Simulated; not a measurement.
# SiO2 (Imma): the gap under strain at three levels

Does the cheap functional get the change of gap under strain right for SiO2 (Imma)?

Calculated with an electronic-structure code; a semilocal functional, HSE06 and G0W0, plane waves, PAW.

**1. The starting structure**

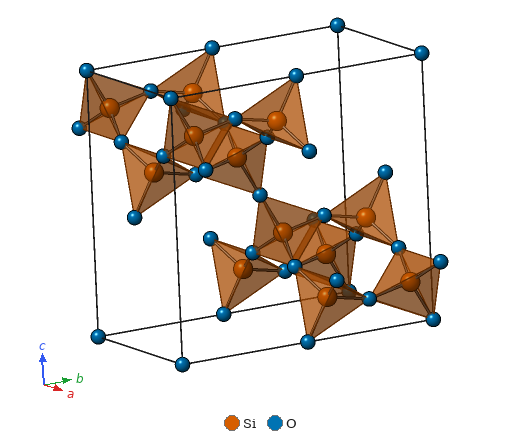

Start, viewed from a free direction; silicon orange, oxygen blue. This picture shows the conventional cell, with its axes. Bonds to atoms that aren't drawn are left out. Some periodic images of atoms are drawn too.

The start is the Materials Project's (PBE, PBE+U or r2SCAN) relaxed structure.

**2. Unstrained: relaxing the ions**

A relaxation at this level of theory: leftover forces would pass straight into the levels.

This step: DFT, LDA, plane waves, PAW; PAW set soft_1.

input.yaml

```yaml
crystal:
  lattice:
    - [-2.62333646, 4.776753505, 4.441674725]
    - [2.62333646, -4.776753505, 4.441674725]
    - [2.62333646, 4.776753505, -4.441674725]
  atoms:
    - { symbol: Si, position: [0.9295488, 0.84494489, 0.08460391] }
    - { symbol: Si, position: [0.73965902, 0.15505511, 0.58460391] }
    - { symbol: Si, position: [0.0704512, 0.15505511, 0.91539609] }
    - { symbol: Si, position: [0.26034098, 0.84494489, 0.41539609] }
    - { symbol: O, position: [0.13068887, 0.88068887, 0.25] }
    - { symbol: O, position: [0.86931113, 0.11931113, 0.75] }
    - { symbol: O, position: [0.79317541, 0.5, 0.79317541] }
    - { symbol: O, position: [0.20682459, 0.0, 0.70682459] }
    - { symbol: O, position: [0.20682459, 0.5, 0.20682459] }
    - { symbol: O, position: [0.79317541, 0.0, 0.29317541] }
    - { symbol: O, position: [0.0, 0.0, 0.0] }
    - { symbol: O, position: [0.5, 0.0, 0.5] }
kpoints:
  mp_grid: { grid: [4, 4, 4] }
hamiltonian:
  xc: lda
  pseudopotentials: { kind: paw, paw: { folder: soft_1 }, xc_functional: pbe }
scf:
  occupations: { method: fermi_dirac, width: 0.02 }
relax:
  f_tol: 0.01
```

Started as:

```
dft run input.yaml --threads 2 --pin off --max-ram 92160MiB --backend cuda --events-out ev --progress --plain --runs-dir out --devices 1 --max-vram 13GiB
```

Numbers of over 12 decimals in the logs are rounded to 6 here.

Log:

```text
GPUs: using 1 of 1 available (devices: 1).
Engine: dft, x86_64-unknown-linux-gnu
Pseudopotentials: kind: paw
Pseudopotential: Si, paw, valence charge 4, recommended cutoff 420 eV (normal), soft_1/Si.paw
Pseudopotential: O, paw, valence charge 6, recommended cutoff 420 eV (normal), soft_1/O.paw
Functional definition: SPW92
  exchange = slater_x
  correlation = pw_c
device memory: the entry about to start is reckoned to put 2.7 GiB on a device that reports 51.3 GiB free (of which the cap on the GPU budget leaves the run 13.0 GiB)
GPU FFT provider: cuFFT
GPU libraries: cuBLAS 13.8.2, cuFFT 12.4.0, cuSOLVER 12.3.4
Crystal: 12 atoms, lattice volume = 222.635 Å³
Basis set: ecut = 420 eV, 4321 PW (Γ)
Bands: 44, of which v1, the nominal top of the filled ones, is band 32 counted from 1 (31 counted from 0)
Symmetry: 8 space group operations
Space group: Imma (ITA 74), of the structure as read, at distance tolerance 6.1e-5 Å
k-points: 18 of 64
Non-local potential: Si, projectors of the file, l = 0: 2, l = 1: 2, l = 2: 1
Non-local potential: O, projectors of the file, l = 0: 2, l = 1: 2, l = 2: 1
PAW form: soft (Blöchl's): semilocal exchange-correlation on the pseudo side does not see the compensation charge
PAW frozen core: Si, regenerated for the run's functional, and the local potential with it (the file was generated under x = pbe(κ = 0.804, μ = 0.219515), c = pbe(β = 0.066725))
PAW frozen core: O, regenerated for the run's functional, and the local potential with it (the file was generated under x = pbe(κ = 0.804, μ = 0.219515), c = pbe(β = 0.066725))
PAW one-centre angular grid: Si, 110 points (default); XC on 64 Gauss nodes
PAW one-centre angular grid: O, 110 points (default); XC on 64 Gauss nodes
Initial density: superposition of atomic densities (chi_scale 0.1, normalization cell, long waves kept (reshape's long-wave potential 0.04 eV rms))
Initial wavefunctions: pseudopotential atomic-orbital guess
GPU buffer pool allocated for 110592 grid points (all kernels)
GPU transforms: local potential and band sums: pruned to the plane-wave sphere, on 48×48×48
Functional: x = slater, c = lda
SCF iter   1: F=—  HF=-6897.585139 eV  |F-HF|=—  |Δ(HF+E_count)|=         —  Δρ=1.07e-1  dr2=2.30e1  ethr=3.10e-3  ⟨swp⟩=7.4  Hψ=3922  notcnv=0  defer=11
preconditioner: auto → Resta (q_TF=auto, 2.216 Å⁻¹)  ε∞=2.2  [insulator: Δε(μ)=7.377 eV  Ē_g=17.829 eV  σ=0.020 eV  W_gap=1.00  n_scr=40 (ndim 8)  ℏωp=19.9 eV  f_vac=0.295  D(μ)=0.00/eV (n_scr^D=0)  ε∞_Penn≈2.2]
SCF iter   2: F=—  HF=-6891.002737 eV  |F-HF|=—  |Δ(HF+E_count)|=    6.58e0  Δρ=3.83e-2  dr2=1.30e0  ethr=3.10e-3  ⟨swp⟩=4.1  Hψ=2163  notcnv=0  defer=111
[...]
SCF 1 converged in 8 iterations: F = -6890.612639 eV  dr2 = 1.15e-6
[...]
relax step   1: F+E_penalty+E_count = -6890.61263915 eV  Δ(F+E_penalty+E_count) = +0.000e0 eV  max|allowed force component| = 8.878e-2 eV/Å  Δτ_max = 0.0000 Å  (8 SCF iters, dr2 threshold 2.50e-6 eV, accepted)
[...]
relax step   2: F+E_penalty+E_count = -6890.61309826 eV  Δ(F+E_penalty+E_count) = -4.591e-4 eV  max|allowed force component| = 4.662e-2 eV/Å  Δτ_max = 0.0016 Å  (4 SCF iters, dr2 threshold 4.93e-7 eV, accepted)
[...]
relax step   4: F+E_penalty+E_count = -6890.61347526 eV  Δ(F+E_penalty+E_count) = -8.459e-5 eV  max|allowed force component| = 2.779e-3 eV/Å  Δτ_max = 0.0048 Å  (5 SCF iters, accepted)
SCF converged after 5 iterations
Free energy (F): -6890.613475 eV
Harris-Foulkes:  -6890.613475 eV  (|F-HF|=5.38e-9)
Internal energy: -6890.613475 eV  (E = F + TS)
E sigma→0 (E₀):  -6890.613475 eV
Fermi energy:    1.870472 eV
--- Per-component energies (eV) ---
  E_band       = -503.109151
  E_kinetic    = 1547.661108
  E_local      = -6058.298380  (includes V_loc(G=0)·N_el)
  E_nonlocal   = 529.242177
  E_hartree    = 2387.958302
  E_xc         = -789.203363
  E_vxc        = -919.351234  (∫ρ·V_xc dr)
  E_paw        = -3165.877560  (= ΣΔE_a)
  E_vpaw       = -378.292557  (= ΣTr[D̂ρ^β])
  E_aug_tail   = 0.006879  (compensation charges beyond the density's cutoff)
  E_ewald      = -1343.215333
  E_core_change = 1.112695  (= ΣΔE_core)
  E_smearing   = -0.000000  (= −TS)
  E_closure    = -0.000000  (closes the sum)
  Σ components = -6890.613475   (vs F -6890.613475, Δ=0.00e0)
--- Forces (eV/Å), atoms counted from 1 ---
  atom   1  Si     0.00000000     0.00277885    -0.00084683
  atom   2  Si     0.00000000     0.00277885     0.00084683
  atom   3  Si     0.00000000    -0.00277885     0.00084683
  atom   4  Si     0.00000000    -0.00277885    -0.00084683
  atom   5  O      0.00000000     0.00000000     0.00241095
  atom   6  O      0.00000000     0.00000000    -0.00241095
  atom   7  O      0.00000000    -0.00153428     0.00000000
  atom   8  O      0.00000000     0.00153428    -0.00000000
  atom   9  O      0.00000000     0.00153428    -0.00000000
  atom  10  O      0.00000000    -0.00153428     0.00000000
  atom  11  O      0.00000000     0.00000000     0.00000000
  atom  12  O      0.00000000     0.00000000     0.00000000
  max |Σ_I F_I| component: 4.34e-19 eV/Å
--- Relaxed structure (4 steps of the walk, 4 accepted, 0 SCFs on fresh bases) ---
  F+E_penalty+E_count = -6890.61347526 eV   max|allowed force component| = 2.779e-3 eV/Å
  atoms:
    - { symbol: Si, position: [0.929996, 0.845015, 0.084981] }
    - { symbol: Si, position: [0.739967, 0.154985, 0.584981] }
    - { symbol: Si, position: [0.070004, 0.154985, 0.915019] }
    - { symbol: Si, position: [0.260033, 0.845015, 0.415019] }
    - { symbol: O, position: [0.131339, 0.881339, 0.25] }
    - { symbol: O, position: [0.868661, 0.118661, 0.750000] }
    - { symbol: O, position: [0.794010, 0.500000, 0.794010] }
    - { symbol: O, position: [0.205990, 0.0, 0.705990] }
    - { symbol: O, position: [0.205990, 0.5, 0.205990] }
    - { symbol: O, position: [0.794010, -5.551115123125783e-17, 0.294010] }
    - { symbol: O, position: [0, 0, 0] }
    - { symbol: O, position: [0.5, 0, 0.5] }
```

Run time: 18 s. Hardware: 1 × NVIDIA H100 80GB HBM3 (shared by 6 runs) with 2 threads of AMD EPYC 7R13 (Zen 3), shared host; peak memory 0.93 GiB; 30 s of CPU time.

Step by step:

| step | energy less that of the first step (eV) | largest force component (eV/Å) |
| --- | --- | --- |
| 1 | 0.0000 | 0.0888 |
| 2 | -0.0005 | 0.0466 |
| 3 | -0.0008 | 0.0159 |
| 4 | -0.0008 | 0.0028 |

Forces are held to the 8 operations that the run works with; a distortion that breaks them can't arise in this run.

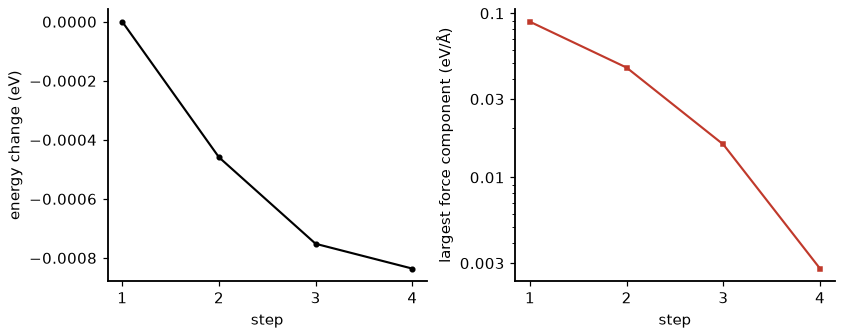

Energy and largest force along the relaxation.

**3. Unstrained: LDA**

input.yaml

```yaml
crystal:
  lattice:
    - [-2.62333646, 4.776753505, 4.441674725]
    - [2.62333646, -4.776753505, 4.441674725]
    - [2.62333646, 4.776753505, -4.441674725]
  atoms:
    - { symbol: Si, position: [0.9299956487, 0.8450145592, 0.0849810896] }
    - { symbol: Si, position: [0.7399665304, 0.1549854408, 0.5849810896] }
    - { symbol: Si, position: [0.0700043513, 0.1549854408, 0.9150189104] }
    - { symbol: Si, position: [0.2600334696, 0.8450145592, 0.4150189104] }
    - { symbol: O, position: [0.1313392265, 0.8813392265, 0.25] }
    - { symbol: O, position: [0.8686607735, 0.1186607735, 0.75] }
    - { symbol: O, position: [0.794010451, 0.5, 0.794010451] }
    - { symbol: O, position: [0.205989549, 0.0, 0.705989549] }
    - { symbol: O, position: [0.205989549, 0.5, 0.205989549] }
    - { symbol: O, position: [0.794010451, 0.0, 0.294010451] }
    - { symbol: O, position: [0.0, 0.0, 0.0] }
    - { symbol: O, position: [0.5, 0.0, 0.5] }
kpoints:
  mp_grid: { grid: [6, 6, 6] }
  band_path:
    path:
      - [0.0, 0.0, 0.0]
      - [0.5, -0.5, 0.5]
      - [0.32540191, -0.32540191, 0.67459809]
      - [-0.32540191, 0.32540191, 0.32540191]
      - [0.46615628, 0.46615628, -0.46615628]
      - [0.53384372, -0.46615628, 0.46615628]
      - [0.0, 0.5, 0.0]
      - [0.25, 0.25, 0.25]
    npoints: 1
hamiltonian:
  xc: lda
  pseudopotentials: { kind: paw, paw: { folder: soft_1 }, xc_functional: pbe }
scf:
  occupations: { method: fermi_dirac, width: 0.02 }
  n_extra_bands: 8
output:
  eigenvalues: true
  forces: true
  stress: true
```

Log:

```text
[...]
GPUs: using 1 of 1 available (devices: 1).
[...]
GPU FFT provider: cuFFT
GPU libraries: cuBLAS 13.8.2, cuFFT 12.4.0, cuSOLVER 12.3.4
Crystal: 12 atoms, lattice volume = 222.635 Å³
Basis set: ecut = 420 eV, 4321 PW (Γ)
Bands: 40, of which v1, the nominal top of the filled ones, is band 32 counted from 1 (31 counted from 0)
Symmetry: 8 space group operations
[...]
k-points: 46 of 216
[...]
GPU buffer pool allocated for 110592 grid points (all kernels)
[...]
SCF iter   1: F=—  HF=-6897.605318 eV  |F-HF|=—  |Δ(HF+E_count)|=         —  Δρ=1.07e-1  dr2=2.31e1  ethr=3.10e-3  ⟨swp⟩=8.8  Hψ=9410  notcnv=0
[...]
SCF iter  10: F=-6890.613961 eV  HF=-6890.613961 eV  |F-HF|=1.02e-7  |Δ(HF+E_count)|=   5.07e-7  Δρ=3.15e-6  dr2=2.80e-8  ethr=1.56e-10  ⟨swp⟩=17.0  Hψ=11962  notcnv=0
SCF 1 converged in 10 iterations: F = -6890.613961 eV  dr2 = 2.80e-8
[...]
NSCF: frozen V_eff on 8 k-points
SCF converged after 10 iterations
Free energy (F): -6890.613961 eV
[...]
Internal energy: -6890.613961 eV  (E = F + TS)
E sigma→0 (E₀):  -6890.613961 eV
Fermi energy:    1.877572 eV
[...]
--- Forces (eV/Å), atoms counted from 1 ---
  atom   1  Si     0.00000000     0.00274900    -0.00082183
  atom   2  Si     0.00000000     0.00274900     0.00082183
  atom   3  Si     0.00000000    -0.00274900     0.00082183
  atom   4  Si     0.00000000    -0.00274900    -0.00082183
  atom   5  O      0.00000000     0.00000000     0.00229552
  atom   6  O      0.00000000     0.00000000    -0.00229552
  atom   7  O      0.00000000    -0.00151383    -0.00000000
  atom   8  O      0.00000000     0.00151383     0.00000000
  atom   9  O      0.00000000     0.00151383     0.00000000
  atom  10  O      0.00000000    -0.00151383    -0.00000000
  atom  11  O      0.00000000     0.00000000     0.00000000
  atom  12  O      0.00000000     0.00000000     0.00000000
  max |Σ_I F_I| component: 2.17e-19 eV/Å
--- Stress (GPa, compression-positive) ---
       -1.048332       0.000000       0.000000
        0.000000      -0.638236       0.000000
        0.000000       0.000000      -1.169581
  P = ⅓ Tr σ = -0.9520 GPa (-9.520 kbar)
--- Band table (eV; the first three rows and the last of 46) ---
  k-point 0: bands = [... 28 lower, -1.9178, -1.5787, -1.2804, -0.8544, 4.5743, 7.5399, 7.7564, 7.9506, ... 4 higher]
  k-point 1: bands = [... 28 lower, -1.8614, -1.7560, -1.2106, -1.0170, 4.8852, 7.5330, 7.8869, 7.9587, ... 4 higher]
  k-point 2: bands = [... 28 lower, -2.0894, -1.5206, -1.3768, -1.1555, 5.7021, 7.5232, 8.0109, 8.0279, ... 4 higher]
  k-point 45: bands = [... 28 lower, -1.4183, -1.0844, -1.0553, -0.8779, 6.4864, 6.5458, 6.8516, 6.9806, ... 4 higher]
```

Wall time 23 s (1 × NVIDIA H100 80GB HBM3 (shared by 6 runs) with 2 threads); peak memory 0.94 GiB; 38 s of CPU time.

This step gave:

| Property | Result |
| --- | --- |
| pressure | -0.9520 GPa |
| gap | 5.429 eV |
| valence top at | Γ |
| conduction bottom at | Γ |
| least direct gap | 5.429 eV |

The gap is direct, at Γ.

**4. Unstrained: G0W0**

Now the one-shot GW correction: screening in the RPA, then the self-energy of the levels asked for. This step takes PAW set soft_1 files.

This step: G0W0 on LDA, plane waves, PAW; PAW set soft_1.

input.yaml, the sections that differ from step 3:

```yaml
kpoints:
  mp_grid: { grid: [4, 4, 4] }
scf:
  occupations: { method: fixed }
gw:
  n_empty_bands: 837
  ecut_chi: 140
  qp_bands: [v4, c4]
  qp_kpoints: band_edges
  screening: { model: contour_deformation }
# crystal, hamiltonian: as in step 3
# output: removed
```

Log:

```text
GPUs: using 1 of 1 available (devices: 1).
[...]
GPU FFT provider: cuFFT
GPU libraries: cuBLAS 13.8.2, cuFFT 12.4.0, cuSOLVER 12.3.4
Crystal: 12 atoms, lattice volume = 222.635 Å³
Basis set: ecut = 420 eV, 4321 PW (Γ)
Bands: 44, of which v1, the nominal top of the filled ones, is band 32 counted from 1 (31 counted from 0)
Symmetry: 8 space group operations
[...]
k-points: 18 of 64
[...]
GPU buffer pool allocated for 110592 grid points (all kernels)
[...]
SCF iter   1: F=—  HF=-6897.606258 eV  |F-HF|=—  |Δ(HF+E_count)|=         —  Δρ=1.07e-1  dr2=2.30e1  ethr=3.10e-3  ⟨swp⟩=5.0  Hψ=3241  notcnv=0  defer=150
[...]
SCF iter  10: F=-6890.613475 eV  HF=-6890.613475 eV  |F-HF|=7.92e-8  |Δ(HF+E_count)|=   5.64e-7  Δρ=2.93e-6  dr2=2.29e-8  ethr=1.56e-10  ⟨swp⟩=15.6  Hψ=4437  notcnv=0
SCF 1 converged in 10 iterations: F = -6890.613475 eV  dr2 = 2.29e-8
[...]
G₀W₀ screening: q 1/18
[... further progress lines ...]
[...]
SCF converged after 10 iterations
Free energy (F): -6890.613475 eV
[...]
Internal energy: -6890.613475 eV  (E = F + TS)
E sigma→0 (E₀):  -6890.613475 eV
Fermi energy:    -0.854388 eV
[...]
--- Band table (eV; the first three rows and the last of 18) ---
  k-point 0: bands = [... 28 lower, -1.9178, -1.5787, -1.2804, -0.8544, 4.5743, 7.5399, 7.7564, 7.9506, ... 8 higher]
  k-point 1: bands = [... 28 lower, -1.9990, -1.6530, -1.1912, -1.1692, 5.2444, 7.5453, 7.9389, 8.0951, ... 8 higher]
  k-point 2: bands = [... 28 lower, -1.8262, -1.8262, -1.2446, -1.2446, 6.7659, 6.7659, 7.9934, 7.9934, ... 8 higher]
  k-point 17: bands = [... 28 lower, -1.4183, -1.0845, -1.0553, -0.8779, 6.4864, 6.5457, 6.8516, 6.9807, ... 8 higher]
--- G₀W₀: contour deformation, 6 samples at zero and on the imaginary axis and 2 off it, 64 q-points, 837 empty bands' worth ---
  eigenvalues of the whole cell's RPA ε∞ on this k-mesh (on a slab, of 1 + 4πα/V) = 1.8749, 1.9038, 1.9335; static W/v taken at q = 0 is 0.524224
  bands read: the sum over 869 bands ends inside a degenerate multiplet in 2 slots, whose members it reads at an even weight; the widest, k=2: bands 869 to 870 (counted from 1) at 1/2 each
  gw.qp_kpoints: band_edges: 18 of 18 stored k-points solved, in 1 pass; an edge of the gap read off the rows below is read off those points alone
    ik  band        ε_KS         Σx   Σc(E_QP)       V_xc       Z   E_QP_lin       E_QP  E_QP is
     0    29     -1.9178   -25.9730     3.9332   -20.0726  0.8055    -3.9208    -3.8849  root
     0    30     -1.5787   -26.2528     3.8935   -20.4498  0.8067    -3.5208    -3.4881  root
     0    31     -1.2804   -26.4590     3.9024   -20.6739  0.8073    -3.1940    -3.1630  root
     0    32     -0.8544   -26.9424     3.8890   -21.2182  0.8078    -2.7178    -2.6896  root
     0    33      4.5743    -4.9395    -2.6831    -8.9782  0.8890     5.9390     5.9300  root
     0    34      7.5399    -3.4106    -2.5917    -7.3252  0.8882     8.8728     8.8628  root
     0    35      7.7564    -8.6903    -3.8193   -14.7177  0.8635     9.9958     9.9644  root
     0    36      7.9506    -8.6716    -3.8586   -14.7473  0.8544    10.2019    10.1677  root
[...]
17    33      6.4864    -6.2307    -3.0448   -10.9632  0.8723     8.1907     8.1740  root
    17    34      6.5457    -7.2163    -3.2302   -12.2572  0.8697     8.3760     8.3564  root
    17    35      6.8516    -5.2605    -2.6951    -9.4593  0.8803     8.3681     8.3553  root
    17    36      6.9807    -3.6646    -2.2763    -7.0957  0.8965     8.1424     8.1356  root
```

Wall time 3.2 min (1 × NVIDIA H100 80GB HBM3 (shared by 6 runs) with 2 threads); peak memory 4.4 GiB.

Numbers from this step:

```
bands summed                                 : 869
RPA ε∞ on this mesh (eigenvalues)            : 1.875, 1.904, 1.934
plane waves in the screening matrix          : 833
q-points in the mesh                         : 64
G0W0 gap on the mesh                         : 8.620 eV
k of the valence top                         : 0, 0, 0
k of the conduction bottom                   : 0, 0, 0
starting gap on the mesh                     : 5.429 eV
Z at the valence top                         : 0.8078
Z at the conduction bottom                   : 0.8890
least direct G0W0 gap on the computed points : 8.620 eV
```

The gap on the mesh goes from 5.43 eV to 8.62 eV, a correction of +3.19 eV. Between the two edge states, bare exchange in place of the xc potential would open the gap by 9.76 eV, and correlation takes back 6.57 eV.

**5. Unstrained: HSE06**

HSE06 mixes in a quarter of exact exchange at short range. Exchange couples all pairs of k points, which makes a full band path dear, so levels are read on the mesh and at chosen points.

This step: DFT, HSE06, plane waves, PAW; PAW set soft_1.

Edit input.yaml of step 4 so:

```diff
@@ -20,12 +20,24 @@
   mp_grid: { grid: [4, 4, 4] }
+  band_path:
+    path:
+      - [0.0, 0.0, 0.0]
+      - [0.5, -0.5, 0.5]
+      - [0.32540191, -0.32540191, 0.67459809]
+      - [-0.32540191, 0.32540191, 0.32540191]
+      - [0.46615628, 0.46615628, -0.46615628]
+      - [0.53384372, -0.46615628, 0.46615628]
+      - [0.0, 0.5, 0.0]
+      - [0.25, 0.25, 0.25]
+    npoints: 1
 hamiltonian:
-  xc: lda
-  pseudopotentials: { kind: paw, paw: { folder: soft_1 }, xc_functional: pbe }
+  xc: hse06
+  pseudopotentials: { kind: paw, paw: { folder: soft_1 } }
 scf:
   occupations: { method: fixed }
-gw:
-  n_empty_bands: 837
-  ecut_chi: 140
-  qp_bands: [v4, c4]
-  qp_kpoints: band_edges
-  screening: { model: contour_deformation }
+  n_extra_bands: 8
+output:
+  eigenvalues: true
+  write_density: true
+  write_potential: true
+  elf: true
+  volumetric_format: npy
```

Log:

```text
[...]
GPUs: using 1 of 1 available (devices: 1).
[...]
davidson cushion auto → on  (no smearing: the cushion is to keep the highest requested band from converging to the state above it; pin scf.eigensolver.cushion to override)
[...]
GPU FFT provider: cuFFT
GPU libraries: cuBLAS 13.8.2, cuFFT 12.4.0, cuSOLVER 12.3.4
Crystal: 12 atoms, lattice volume = 222.635 Å³
Basis set: ecut = 420 eV, 4321 PW (Γ)
Bands: 40, of which v1, the nominal top of the filled ones, is band 32 counted from 1 (31 counted from 0)
Symmetry: 8 space group operations
[...]
k-points: 18 of 64
[...]
GPU buffer pool allocated for 110592 grid points (all kernels)
[...]
SCF iter   1: F=—  HF=-7103.690008 eV  |F-HF|=—  |Δ(HF+E_count)|=         —  Δρ=1.15e-1  dr2=2.66e1  ethr=1.00e-1  ⟨swp⟩=5.3  Hψ=2709  notcnv=0
[...]
hybrid SCF converged: 2 outer / 9 inner (+5 warm-up), last move |dexx| = 6.38e-7 eV, tail = 5.55e-8 eV
Stability not checked: this state was not tested for a lower state beside it, because the functional holds exact exchange (a hybrid, or Hartree-Fock), whose exchange loop this test does not read (fock_operator; see scf.lower_state_search)
Free energy (F): -7097.705959 eV
Frozen-core exchange: fock
[...]
Internal energy: -7097.705959 eV  (E = F + TS)
E sigma→0 (E₀):  -7097.705959 eV
Fermi energy:    -1.843609 eV
[...]
--- Band table (eV; the first three rows and the last of 18) ---
  k-point 0: bands = [... 28 lower, -2.9498, -2.5848, -2.2823, -1.8436, 5.3354, 8.3080, 8.8874, 9.0233, ... 4 higher]
  k-point 1: bands = [... 28 lower, -3.0303, -2.6615, -2.1913, -2.1697, 6.0068, 8.2968, 8.8359, 9.2688, ... 4 higher]
  k-point 2: bands = [... 28 lower, -2.8499, -2.8499, -2.2458, -2.2458, 7.5283, 7.5283, 9.0121, 9.0121, ... 4 higher]
  k-point 17: bands = [... 28 lower, -2.4339, -2.0803, -2.0563, -1.8674, 7.3290, 7.5364, 7.6504, 7.6599, ... 4 higher]
```

It took 58 s on 1 × NVIDIA H100 80GB HBM3 (shared by 6 runs) with 2 threads; peak memory 1.8 GiB.

Numbers from this step:

```yaml
gap: 7.179 eV
valence_top_at: Γ
conduction_bottom_at: Γ
least_direct_gap: 7.179 eV
exact_exchange_fraction: 0.25
```

The gap stands +1.75 eV against LDA.

(Part 1 of 4 ends here.)

[Paths, hosts, dates, memory and timing lines, banners, echoed tables and standing remarks are left out of the program output.]

[Logs are printed without paths, hosts, clocks, repeated set-up lines and the standing remarks that a program may print on its own settings, such as how far it seeks lower states.]

[Runs of the session that timed out or met a known fault of the program may be left out.]

[Cells called generated may have been cut or substituted from an entry of the Crystallography Open Database or the Materials Project.]

[Hosts, paths, dates, database ids (printed as entryN), source tags and the programs' standing remarks are cut or masked in the printed files.]
